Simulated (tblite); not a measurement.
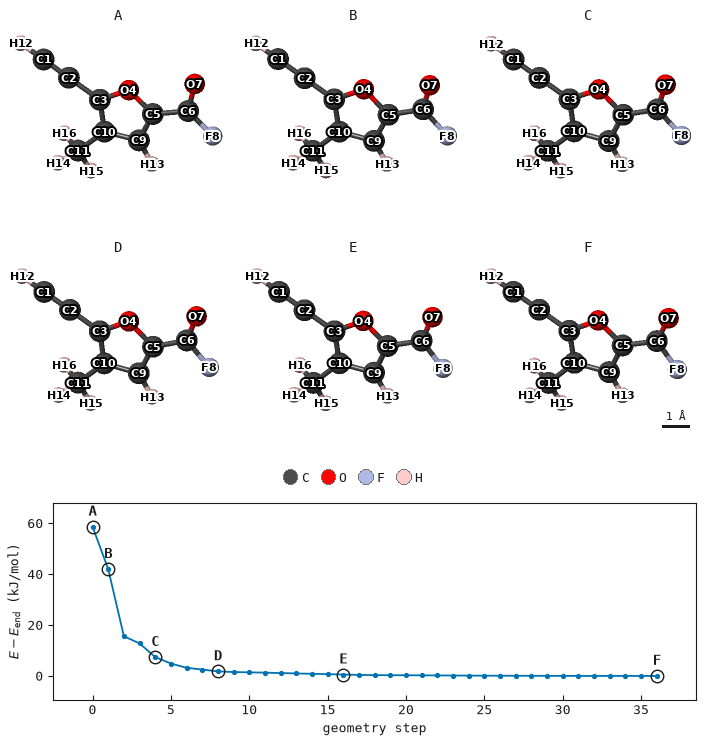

Frames of a relaxation of C₈H₅FO₂, marked on the history of the run. A ball-and-stick model, seen at a tilt.

Level of theory: GFN2-xTB geometry optimisation, gas phase (tblite 0.8.0). 

Q: Describe the path.

A: Over 36 geometry steps the energy falls by 58.7 kJ/mol. The largest move after the best rigid fit is that of F8, 0.24 Å. By element the largest moves are F 0.24 Å, O 0.17 Å, C 0.10 Å, H 0.07 Å. Near-neighbour distances that change, for instance: C6–O7 1.263 → 1.184 Å, C2–C3 1.454 → 1.404 Å, O4–C5 1.307 → 1.350 Å, C1–H12 1.084 → 1.049 Å. Among the angles between lasting bonds that change: C5–C6–O7 116.6° → 130.9°, C5–C6–F8 122.6° → 109.7°, H15–C11–H16 105.1° → 109.4°. From step 0 to 1: C6 moves most (0.08 Å), energy −16.7 kJ/mol. From step 1 to 4: O7 moves most (0.05 Å), energy −34.6 kJ/mol. From step 4 to 8: F8 moves most (0.09 Å), energy −5.60 kJ/mol. From step 8 to 16: F8 moves most (0.07 Å), energy −1.26 kJ/mol. From step 16 to 36: O7 moves most (0.06 Å), energy −0.55 kJ/mol.

```tsv
step	E − E(0), kJ/mol
0	0.00
1	-16.68
2	-43.08
3	-45.91
4	-51.28
5	-53.80
6	-55.49
7	-56.18
8	-56.88
9	-57.16
10	-57.27
11	-57.39
13	-57.71
14	-57.85
15	-57.98
17	-58.28
18	-58.36
20	-58.43
21	-58.45
22	-58.48
24	-58.56
25	-58.58
26	-58.60
28	-58.64
29	-58.65
31	-58.68
32	-58.68
33	-58.68
35	-58.69
36	-58.69
```
